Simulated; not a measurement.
**Mg4O: geometry relaxation (part 4 of 4)**

Mg4O (slab, 15 atoms in the cell); DFT PBE+D3(BJ), scalar-relativistic, plane waves, PAW, no spin polarisation; cutoff 420 eV, 3×4×1 k-mesh, Gaussian smearing of 0.1 eV. The structure derives from an entry of the Crystallography Open Database. The input holds or restrains some coordinates. It belongs to a series of runs on one base structure; here: 1 O3 a cell, flat, over a bridge Mg-Mg site.

Geometry of the input (Å; fractional positions):
```
6.2975  0.0000  0.0000
0.0000  5.0546  0.0000
0.0000  0.0000  24.3628
Mg 0.5000  0.7500  0.3284
Mg 0.0000  0.7500  0.3284
Mg 0.7500  0.2500  0.3657
Mg 0.2500  0.2500  0.3657
Mg 0.7500  0.7500  0.4403
Mg 0.2500  0.7500  0.4403
Mg 0.0000  0.2500  0.4745
Mg 0.5000  0.2500  0.4745
Mg 0.0000  0.7500  0.5538
Mg 0.5000  0.7500  0.5538
Mg 0.2500  0.2500  0.5849
Mg 0.7500  0.2500  0.5849
O  -0.1250  0.0000  0.6892
O  0.0090  0.2110  0.6892
O  0.2030  0.1755  0.6892
```

## Trajectory as extended XYZ, continued
```
15
Lattice="6.2975 0.0000 0.0000 0.0000 5.0546 0.0000 0.0000 0.0000 24.3628" Properties=species:S:1:pos:R:3:forces:R:3 step=23 energy=-24787.87156
Mg    3.1488    3.7909    8.0000   -0.0269   0.0608  -0.0643
Mg    0.0000    3.7909    8.0000    0.0244   0.0495  -0.0746
Mg    4.7231    1.2636    8.9090   -0.0019  -0.0680  -0.0953
Mg    1.5744    1.2636    8.9090    0.0119  -0.0113  -0.0813
Mg    4.7231    3.7909   10.7269    0.0193   0.0203   0.1186
Mg    1.5744    3.7909   10.7269   -0.0089   0.1215   0.3648
Mg   -0.0178    1.3739   11.8376    0.0060  -0.0839  -0.0656
Mg    3.1388    1.2302   11.6601    0.0435   0.0146   0.0335
Mg    0.1114    3.8233   14.1150   -0.1872  -0.0886  -0.0388
Mg    3.2147    3.6717   13.4551    0.0873  -0.0044  -0.0168
Mg    1.8248    1.3893   14.5420    0.0915   0.0006  -0.0368
Mg    4.7759    1.0825   14.9643   -0.0981   0.0575  -0.0219
O    -1.6863   -0.7608   14.5415   -0.0058  -0.1308  -0.0245
O     0.2591    1.3316   15.7212   -0.1406   0.0167   0.0078
O     0.9593   -0.0663   15.4828    0.1852   0.0458  -0.0030
15
Lattice="6.2975 0.0000 0.0000 0.0000 5.0546 0.0000 0.0000 0.0000 24.3628" Properties=species:S:1:pos:R:3:forces:R:3 step=24 energy=-24787.90830
Mg    3.1488    3.7909    8.0000   -0.0188   0.0549  -0.0356
Mg    0.0000    3.7909    8.0000    0.0185   0.0414  -0.0583
Mg    4.7231    1.2636    8.9090   -0.0068  -0.0673  -0.1319
Mg    1.5744    1.2636    8.9090    0.0290  -0.0041  -0.0998
Mg    4.7231    3.7909   10.7269    0.0585  -0.0652   0.0699
Mg    1.5744    3.7909   10.7269   -0.0256   0.0266   0.3368
Mg   -0.0148    1.2937   11.7692    0.0096   0.0317  -0.0824
Mg    3.1752    1.2086   11.6336   -0.0064  -0.0332  -0.0331
Mg    0.0020    3.6626   14.1011    0.1836   0.1073   0.0929
Mg    3.1899    3.5791   13.3895   -0.1262   0.1318  -0.0473
Mg    1.7824    1.3112   14.3924   -0.1026  -0.1438   0.0404
Mg    4.6906    0.9791   14.8557    0.0290  -0.1997   0.0254
O    -1.7723   -0.9157   14.5615    0.0898   0.1457   0.1596
O     0.1979    1.2402   15.5785   -0.0630   0.1001  -0.1125
O     0.9613   -0.1437   15.3543   -0.0686  -0.1266  -0.1242
15
Lattice="6.2975 0.0000 0.0000 0.0000 5.0546 0.0000 0.0000 0.0000 24.3628" Properties=species:S:1:pos:R:3:forces:R:3 step=25 energy=-24787.93911
Mg    3.1488    3.7909    8.0000   -0.0008   0.0487  -0.0109
Mg    0.0000    3.7909    8.0000    0.0020   0.0353  -0.0368
Mg    4.7231    1.2636    8.9090   -0.0177  -0.0658  -0.1959
Mg    1.5744    1.2636    8.9090    0.0368   0.0015  -0.1500
Mg    4.7231    3.7909   10.7269    0.0659  -0.0881   0.0658
Mg    1.5744    3.7909   10.7269   -0.0690  -0.0096   0.2818
Mg   -0.0206    1.2743   11.6813   -0.0053   0.0388  -0.0309
Mg    3.1822    1.1947   11.5869   -0.0025   0.0368   0.0311
Mg   -0.0809    3.5502   14.1082    0.1812   0.0311   0.1243
Mg    3.1189    3.5931   13.3610   -0.0248  -0.0243   0.0937
Mg    1.7235    1.1937   14.2509   -0.0385   0.1612  -0.0679
Mg    4.6211    0.8795   14.8014   -0.0080  -0.0656   0.0745
O    -1.8466   -1.0181   14.6102   -0.0028  -0.0638  -0.0290
O     0.1435    1.1692   15.4464   -0.0618   0.3602  -0.1046
O     0.9351   -0.2227   15.2581   -0.0546  -0.3978  -0.0442
15
Lattice="6.2975 0.0000 0.0000 0.0000 5.0546 0.0000 0.0000 0.0000 24.3628" Properties=species:S:1:pos:R:3:forces:R:3 step=27 energy=-24788.36678
Mg    3.1488    3.7909    8.0000    0.0077   0.0398  -0.0244
Mg    0.0000    3.7909    8.0000   -0.0109   0.0244  -0.0486
Mg    4.7231    1.2636    8.9090   -0.0543  -0.0515  -0.3249
Mg    1.5744    1.2636    8.9090    0.0543   0.0063  -0.2496
Mg    4.7231    3.7909   10.7269    0.0456  -0.0805   0.1163
Mg    1.5744    3.7909   10.7269   -0.0926  -0.0347   0.2592
Mg   -0.0516    1.2755   11.5420   -0.0132   0.0326  -0.0236
Mg    3.2050    1.1943   11.5467   -0.0189   0.0382   0.0377
Mg   -0.1644    3.3265   14.3031    0.1718  -0.1880   0.7220
Mg    3.0595    3.5657   13.3880   -0.0841  -0.0511   0.2300
Mg    1.6203    1.0773   13.9730   -0.3680  -0.1289   0.4128
Mg    4.4876    0.7285   14.7967    0.3642  -0.1914   0.2536
O    -1.9435   -1.2069   14.7299   -0.0935   0.2378  -0.2490
O     0.0330    1.2330   15.1415   -1.1126   2.3337  -0.5973
O     0.9235   -0.3003   15.0809    1.2064  -1.9890  -0.5129
15
Lattice="6.2975 0.0000 0.0000 0.0000 5.0546 0.0000 0.0000 0.0000 24.3628" Properties=species:S:1:pos:R:3:forces:R:3 step=28 energy=-24789.62696
Mg    3.1488    3.7909    8.0000    0.0088   0.0151  -0.0626
Mg    0.0000    3.7909    8.0000   -0.0172   0.0182  -0.0303
Mg    4.7231    1.2636    8.9090   -0.0355  -0.0295  -0.3639
Mg    1.5744    1.2636    8.9090    0.0207   0.0056  -0.2862
Mg    4.7231    3.7909   10.7269    0.0387  -0.0681   0.1258
Mg    1.5744    3.7909   10.7269   -0.1067  -0.0439   0.1907
Mg   -0.0552    1.2783   11.5303   -0.0021   0.0171   0.0467
Mg    3.2019    1.1971   11.5493   -0.0673   0.0519   0.1149
Mg   -0.1674    3.2761   14.3993   -0.2006  -0.2602   1.0721
Mg    3.0360    3.5532   13.4071   -0.3497   0.1774   0.6691
Mg    1.5895    1.0521   13.9779   -1.0431  -0.5367   1.1507
Mg    4.4843    0.7206   14.8076    0.7600  -0.1888   0.3909
O    -1.9585   -1.2036   14.7326   -0.2046   0.3433  -0.5025
O    -0.0336    1.3701   15.0560   -1.0808   2.5099  -1.2009
O     1.0197   -0.4481   14.9989    2.2782  -2.0110  -1.3120
15
Lattice="6.2975 0.0000 0.0000 0.0000 5.0546 0.0000 0.0000 0.0000 24.3628" Properties=species:S:1:pos:R:3:forces:R:3 step=29 energy=-24790.87144
Mg    3.1488    3.7909    8.0000    0.0133  -0.0017  -0.0920
Mg    0.0000    3.7909    8.0000   -0.0230   0.0089  -0.0151
Mg    4.7231    1.2636    8.9090   -0.0169  -0.0099  -0.3766
Mg    1.5744    1.2636    8.9090   -0.0032   0.0077  -0.3098
Mg    4.7231    3.7909   10.7269    0.0233  -0.0647   0.1692
Mg    1.5744    3.7909   10.7269   -0.1089  -0.0466   0.1752
Mg   -0.0557    1.2787   11.5324   -0.0047   0.0122   0.0974
Mg    3.1968    1.1999   11.5578   -0.0919   0.0875   0.2039
Mg   -0.1820    3.2650   14.4523   -0.2457   0.6865   0.7885
Mg    3.0097    3.5625   13.4406   -0.8421   0.2715   0.8670
Mg    1.5425    1.0299   14.0250   -1.1034  -0.4643   1.2040
Mg    4.5069    0.7201   14.8234    0.5480  -0.2032   0.2860
O    -1.9667   -1.1852   14.7195   -0.0352   0.4688  -0.3494
O    -0.0880    1.4805   14.9939   -0.4962   0.9425  -0.9711
O     1.1461   -0.5734   14.9194    2.3859  -1.6943  -1.6778
15
Lattice="6.2975 0.0000 0.0000 0.0000 5.0546 0.0000 0.0000 0.0000 24.3628" Properties=species:S:1:pos:R:3:forces:R:3 step=30 energy=-24791.87541
Mg    3.1488    3.7909    8.0000    0.0161  -0.0094  -0.0988
Mg    0.0000    3.7909    8.0000   -0.0263   0.0018  -0.0156
Mg    4.7231    1.2636    8.9090   -0.0100  -0.0009  -0.3670
Mg    1.5744    1.2636    8.9090   -0.0140   0.0092  -0.3056
Mg    4.7231    3.7909   10.7269    0.0072  -0.0548   0.2215
Mg    1.5744    3.7909   10.7269   -0.1116  -0.0413   0.1670
Mg   -0.0561    1.2792   11.5405    0.0087   0.0212   0.0678
Mg    3.1902    1.2064   11.5740   -0.1134   0.1144   0.2912
Mg   -0.1893    3.3006   14.4936   -0.2205   0.7841   0.4746
Mg    2.9514    3.5801   13.4963   -1.0067   0.2728   0.9128
Mg    1.4916    1.0150   14.0849   -0.4779  -0.1776   0.6853
Mg    4.5320    0.7131   14.8373   -0.0321   0.0946   0.0422
O    -1.9682   -1.1531   14.7063    0.1705   0.2776  -0.1217
O    -0.1122    1.5187   14.9461   -0.2439   0.3402  -0.4278
O     1.2827   -0.6700   14.8162    2.0544  -1.6320  -1.5240
15
Lattice="6.2975 0.0000 0.0000 0.0000 5.0546 0.0000 0.0000 0.0000 24.3628" Properties=species:S:1:pos:R:3:forces:R:3 step=31 energy=-24792.57376
Mg    3.1488    3.7909    8.0000    0.0160  -0.0109  -0.1108
Mg    0.0000    3.7909    8.0000   -0.0273  -0.0013  -0.0245
Mg    4.7231    1.2636    8.9090   -0.0127   0.0014  -0.3526
Mg    1.5744    1.2636    8.9090   -0.0159   0.0085  -0.2994
Mg    4.7231    3.7909   10.7269   -0.0088  -0.0362   0.2677
Mg    1.5744    3.7909   10.7269   -0.1110  -0.0268   0.1692
Mg   -0.0549    1.2814   11.5441    0.0151   0.0208   0.0561
Mg    3.1815    1.2160   11.5982   -0.0948   0.1198   0.3068
Mg   -0.1939    3.3372   14.5202    0.0123   0.5373   0.3550
Mg    2.8816    3.5946   13.5625   -0.2846   0.0024   0.5800
Mg    1.4774    1.0055   14.1206   -0.2957  -0.3138   0.5756
Mg    4.5207    0.7248   14.8320   -0.2438   0.3349  -0.1120
O    -1.9619   -1.1304   14.7050    0.1280   0.1940  -0.0874
O    -0.1274    1.5344   14.9269   -0.0766   0.0851  -0.2133
O     1.4093   -0.7697   14.7099    0.9997  -0.9148  -1.1059
15
Lattice="6.2975 0.0000 0.0000 0.0000 5.0546 0.0000 0.0000 0.0000 24.3628" Properties=species:S:1:pos:R:3:forces:R:3 step=33 energy=-24793.16452
Mg    3.1488    3.7909    8.0000    0.0088  -0.0087  -0.1497
Mg    0.0000    3.7909    8.0000   -0.0164   0.0073  -0.0557
Mg    4.7231    1.2636    8.9090   -0.0191   0.0051  -0.2452
Mg    1.5744    1.2636    8.9090   -0.0026  -0.0008  -0.2116
Mg    4.7231    3.7909   10.7269   -0.0215  -0.0048   0.2829
Mg    1.5744    3.7909   10.7269   -0.0617  -0.0116   0.2978
Mg   -0.0509    1.2774   11.6274    0.0455   0.0298  -0.0165
Mg    3.1549    1.2360   11.7272   -0.0114   0.0243   0.0474
Mg   -0.1022    3.4549   14.8450    0.0679   0.3309   0.2063
Mg    3.0953    3.5589   13.6117   -0.0490  -0.1085  -0.0373
Mg    1.5095    1.0194   14.3567    0.1908  -0.1258   0.0199
Mg    4.5719    0.9466   14.6962   -0.2724   0.0531  -0.1704
O    -1.8344   -0.9199   14.7481    0.2082  -0.0158   0.0851
O    -0.0602    1.6159   15.1502   -0.0209   0.0665   0.1572
O     1.5542   -0.8451   14.4644   -0.0487  -0.2409  -0.2100
15
Lattice="6.2975 0.0000 0.0000 0.0000 5.0546 0.0000 0.0000 0.0000 24.3628" Properties=species:S:1:pos:R:3:forces:R:3 step=34 energy=-24793.24851
Mg    3.1488    3.7909    8.0000    0.0024  -0.0050  -0.1420
Mg    0.0000    3.7909    8.0000   -0.0073   0.0103  -0.0556
Mg    4.7231    1.2636    8.9090   -0.0236   0.0075  -0.2301
Mg    1.5744    1.2636    8.9090    0.0178  -0.0090  -0.2004
Mg    4.7231    3.7909   10.7269   -0.0243  -0.0002   0.2885
Mg    1.5744    3.7909   10.7269   -0.0204  -0.0138   0.3832
Mg   -0.0384    1.2773   11.6274    0.0053   0.0288  -0.0428
Mg    3.1703    1.2365   11.7580    0.0320   0.0090  -0.0128
Mg   -0.0438    3.4798   15.0200    0.1389   0.1431   0.0458
Mg    3.1915    3.5337   13.6728    0.0066  -0.0031  -0.0254
Mg    1.5150    1.0087   14.3339    0.1831  -0.1161  -0.0168
Mg    4.6409    0.9615   14.7029   -0.1389   0.0356  -0.0815
O    -1.7863   -0.9083   14.8744   -0.0034  -0.0156   0.0216
O     0.0084    1.6162   15.2694   -0.0211   0.0088   0.0919
O     1.5290   -0.8768   14.2686   -0.1490  -0.0800  -0.0256
15
Lattice="6.2975 0.0000 0.0000 0.0000 5.0546 0.0000 0.0000 0.0000 24.3628" Properties=species:S:1:pos:R:3:forces:R:3 step=35 energy=-24793.26035
Mg    3.1488    3.7909    8.0000    0.0013  -0.0026  -0.1436
Mg    0.0000    3.7909    8.0000   -0.0026   0.0103  -0.0511
Mg    4.7231    1.2636    8.9090   -0.0163   0.0050  -0.2494
Mg    1.5744    1.2636    8.9090    0.0266  -0.0114  -0.2169
Mg    4.7231    3.7909   10.7269   -0.0039   0.0108   0.2730
Mg    1.5744    3.7909   10.7269    0.0029   0.0018   0.3938
Mg   -0.0198    1.2891   11.6078   -0.0023   0.0021  -0.0058
Mg    3.1940    1.2344   11.7417   -0.0050   0.0038  -0.0017
Mg   -0.0126    3.4805   15.0553   -0.0732  -0.0108  -0.0150
Mg    3.2115    3.5220   13.6588    0.0160   0.0032   0.0010
Mg    1.5478    0.9749   14.3282   -0.0104   0.0315   0.0091
Mg    4.6640    0.9649   14.6536    0.0256  -0.0212  -0.0099
O    -1.7640   -0.9106   14.8598    0.0184  -0.0158   0.0243
O     0.0347    1.6015   15.2750    0.0362  -0.0091  -0.0103
O     1.5177   -0.9107   14.2006   -0.0144   0.0030   0.0044
15
Lattice="6.2975 0.0000 0.0000 0.0000 5.0546 0.0000 0.0000 0.0000 24.3628" Properties=species:S:1:pos:R:3:forces:R:3 step=36 energy=-24793.26159
Mg    3.1488    3.7909    8.0000    0.0009  -0.0017  -0.1429
Mg    0.0000    3.7909    8.0000   -0.0022   0.0100  -0.0492
Mg    4.7231    1.2636    8.9090   -0.0165   0.0045  -0.2553
Mg    1.5744    1.2636    8.9090    0.0256  -0.0122  -0.2197
Mg    4.7231    3.7909   10.7269   -0.0058   0.0104   0.2729
Mg    1.5744    3.7909   10.7269    0.0001   0.0010   0.3971
Mg   -0.0217    1.2902   11.6031    0.0028   0.0001  -0.0028
Mg    3.1932    1.2323   11.7359    0.0012   0.0009   0.0004
Mg   -0.0232    3.4632   15.0385   -0.0148   0.0057   0.0083
Mg    3.2066    3.5104   13.6595   -0.0075   0.0076   0.0022
Mg    1.5511    0.9642   14.3182   -0.0033   0.0035   0.0102
Mg    4.6718    0.9456   14.6358    0.0029  -0.0067   0.0057
O    -1.7743   -0.9251   14.8681   -0.0040  -0.0107  -0.0008
O     0.0383    1.5863   15.2634    0.0040   0.0030  -0.0125
O     1.5039   -0.9210   14.1803    0.0166  -0.0154  -0.0134
```

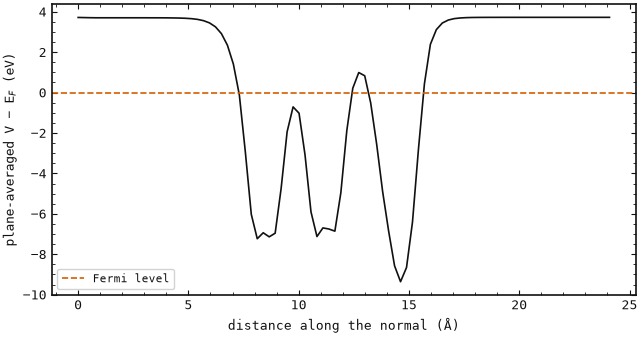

Fig. 1: Plane average of the electrostatic potential energy of an electron across the cell, from the Fermi level. The vacuum level lies 3.72 eV above the Fermi level on the upper side and 3.70 eV on the lower.

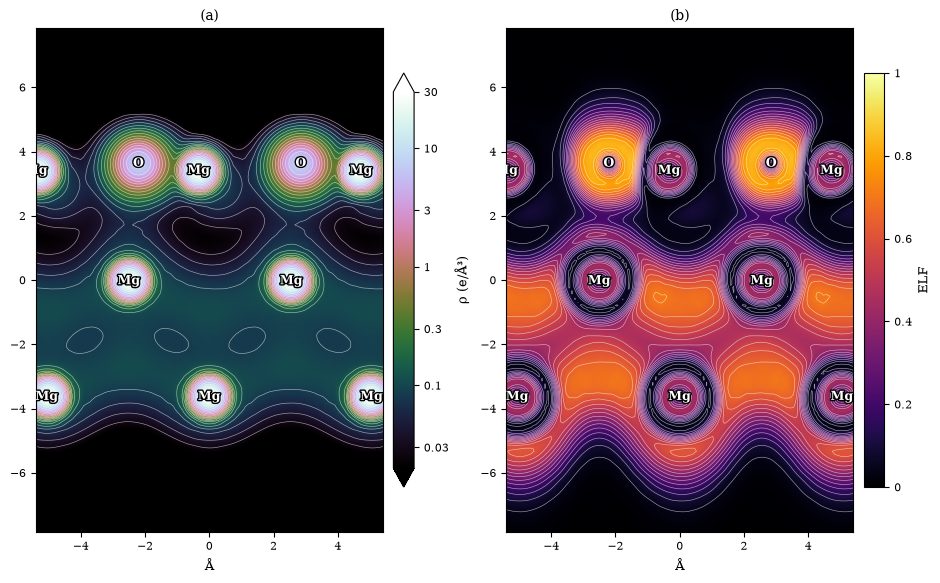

Fig. 2: (a) valence electron density; (b) electron localisation function on the (100) plane of the calculation cell, a cut from vacuum to vacuum. Mg–O (1.89 Å): ρ is about 0.54 e/Å³ halfway; the ELF is about 0.35 at the midpoint; no shared pair; the contact is polar. The density dies away to nearly zero in the vacuum. In a PAW calculation such maps are meaningful between the atoms, not at the nuclei.

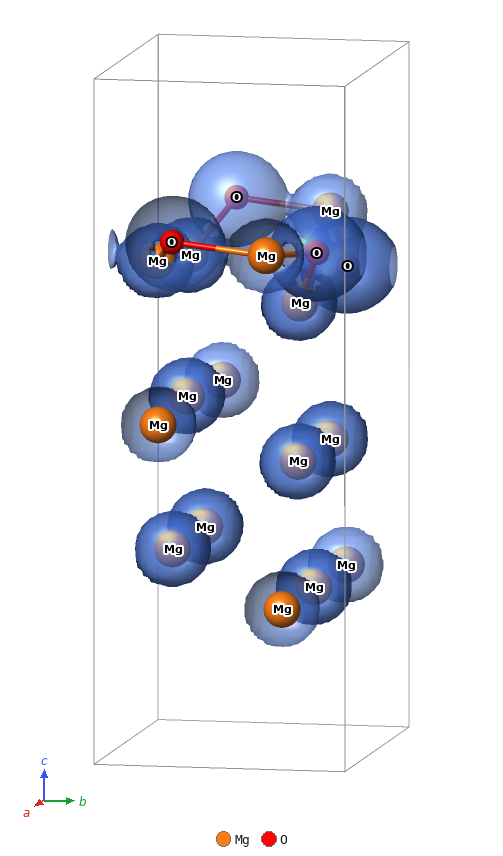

Fig. 3: Isosurface of the valence pseudo-density at 0.4 e/Å³ (blue), seen slightly off an axis. Sticks mark near contacts. At this value the density is joined into sheets; it holds about 80 % of the electrons treated as valence (semicore included). On the grid the lowest density along these lines, outside the cores, is 0.47 e/Å³ (Mg–O, 1.88 Å).

## Results in brief

```json
{"quantity": "outcome", "value": "converged under the restraints of the input"}
{"quantity": "electrons treated", "value": "138"}
{"quantity": "free energy", "value": "−24793.2616 eV"}
{"quantity": "work function, top face", "value": "3.72 eV"}
{"quantity": "work function, bottom face", "value": "3.70 eV"}
{"quantity": "Fermi energy", "value": "−0.168 eV"}
{"quantity": "gap on the k-point mesh", "value": "none (metallic)"}
{"quantity": "final volume", "value": "775.50 Å³"}
{"quantity": "work function (upper face)", "value": "3.72 eV"}
{"quantity": "largest force (length of the vector) at the end, held atoms and coordinates included", "value": "0.397 eV/Å"}
{"quantity": "hardware", "value": "4 threads of Arm Neoverse V1, 24 GiB of memory available, shared host"}
{"quantity": "wall time", "value": "9.6 min (CPU time 38 min)"}
{"quantity": "peak memory", "value": "1.6 GiB"}
```

The program warns: the exchange-correlation potential is rough where the density is thin.
